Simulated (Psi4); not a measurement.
# CH4Si (SMILES C[SiH]): A-CCSD(T)/pcSseg-1 (density fitting, density fitting for correlation)

We compute the energy of CH4Si. 

The results are computed with Psi4 1.11.

**1. The structure to begin with**

CH4Si: 6 atoms, total charge 0, spin state singlet. As SMILES, `C[SiH]`. The coordinates come from a PBE0-D4/def2-TZVP relaxation.

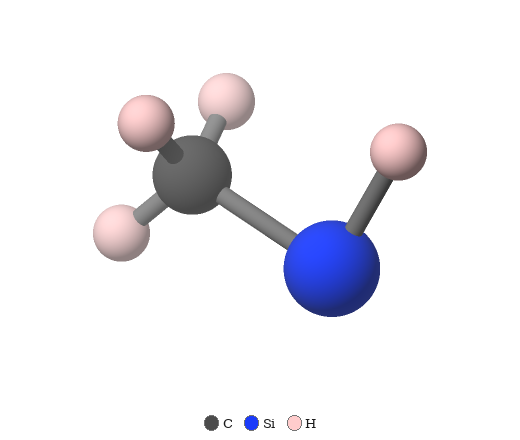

The structure, seen from a chosen angle (carbon dark grey, silicon blue, hydrogen pink).

**2. A single-point energy at A-CCSD(T)/pcSseg-1 (density fitting, density fitting for correlation)**

The input, job.in:

```
memory 1600 mb

molecule geom {
  C
  Si 1 1.892384
  H 1 1.097562 2 109.69888
  H 1 1.090646 3 109.04356 2 125.23136
  H 1 1.097786 4 108.9829 3 -114.66165
  H 2 1.530866 1 94.20249 4 -179.79521
  symmetry c1
  no_reorient
  no_com
}

set reference rhf
set scf_type df
set cc_type df

result = energy('a-ccsd(t)/pcSseg-1')
```

The run is started by

```
$ psi4 -n 1 job.in job.out
```

job.out:

```text
Psi4 1.11 release

    For method 'A-CCSD(T)', SCF Algorithm Type (re)set to DISK_DF.

   => Loading Basis Set <=

    Name: PCSSEG-1
    Role: ORBITAL
    Keyword: BASIS

         ---------------------------------------------------------
                                   SCF
                              RHF Reference
                        1 Threads,   1525 MiB Core
         ---------------------------------------------------------

  ==> Geometry <==

    Molecular point group: c1
    Full point group: C1

    Geometry (in Angstrom), charge = 0, multiplicity = 1:

       Center              X                  Y                   Z               Mass
    ------------   -----------------  -----------------  -----------------  -----------------
         C           -0.031572571372    -0.020135859349    -1.221988026808    12.000000000000
         SI          -0.031572571372    -0.020135859349     0.670395973192    27.976926534650
         H           -0.031572571372     1.013193666869    -1.591950773701     1.007825032230
         H           -0.873687448963    -0.555645376044    -1.661966194203     1.007825032230
         H            0.903818943636    -0.462551111165    -1.588656215241     1.007825032230
         H            1.253815572150     0.803722582378     0.782580189748     1.007825032230

  Running in c1 symmetry.

[... 79 lines left out ...]
                           Total Energy        Delta E     RMS |[F,P]|
[... 4 lines left out ...]
   @DF-RHF iter   3:  -329.03737126687929   -1.26856e-02   4.52516e-04 ADIIS/DIIS
[... 3 lines left out ...]
   @DF-RHF iter   7:  -329.03831184401872   -7.22574e-08   6.76845e-07 DIIS
[... 3 lines left out ...]
  Energy and wave function converged.
[... 33 lines left out ...]
    One-Electron Energy =                -550.6124084252712692
[... 17 lines left out ...]
 Dipole Y            :         -0.6867485            0.7483364            0.0615879
[... 75 lines left out ...]
  LS_THC_WEIGHTS_TOLERANCE      => (empty)
[... 57 lines left out ...]
  RMS_MOGRAD_CONVERGENCE        => (empty)
[... 18 lines left out ...]
	For this energy convergence, default residual convergence is:     3.16e-07
[... 58 lines left out ...]
	DF-CCSD Total Energy (a.u.)        :  -329.39880443280424
[... 24 lines left out ...]
   3      -0.3512913938          0.0002070267         1.75e-06      3.00e-05
   4      -0.3512679247          0.0000234691         6.91e-07      1.05e-05
   5      -0.3512783925         -0.0000104678         2.33e-07      2.69e-06
   6      -0.3512767587          0.0000016338         7.77e-08      7.09e-07
   7      -0.3512765810          0.0000001777         2.61e-08      3.04e-07

 ==============================================================================
 ===================== DF-CCSDL ITERATIONS ARE CONVERGED ======================
 ==============================================================================

	total time  =          2 seconds =       0.03 minutes

 ==============================================================================
 ==============================================================================
 ==============================================================================

                       DF-CCSD(AT)

 ==============================================================================
 ==============================================================================
 ==============================================================================

	Computing asymmetric triples (AT) correction...
	Number of ijk combinations: 364
               10.2         0 s
               20.1         0 s
               30.2         1 s
               40.1         1 s
               50.0         1 s
               60.2         2 s
               70.1         2 s
               80.2         3 s
               90.1         3 s
              100.0         3 s
	(AT) Correction (a.u.)             :    -0.00838959072854
	DF-CCSD(AT) Total Energy (a.u.)    :  -329.40719402353278

	total time  =          3 seconds =       0.05 minutes

    Psi4 run time: 0:00:09.30
```

Wall time 11 s (1 thread of Intel Xeon Platinum 8375C at 2.90GHz (Ice Lake), shared host); peak memory 0.22 GiB.

**3. What came out**

At A-CCSD(T)/pcSseg-1 (density fitting, density fitting for correlation):

| quantity | value |
| --- | --- |
| total energy | -329.40719 Eh |
| HOMO energy (Hartree–Fock orbitals) | -8.69 eV |
| LUMO energy (Hartree–Fock orbitals) | 0.66 eV |
| HOMO–LUMO gap (Hartree–Fock orbitals) | 9.35 eV |
| correlation energy | -368.9 mEh |
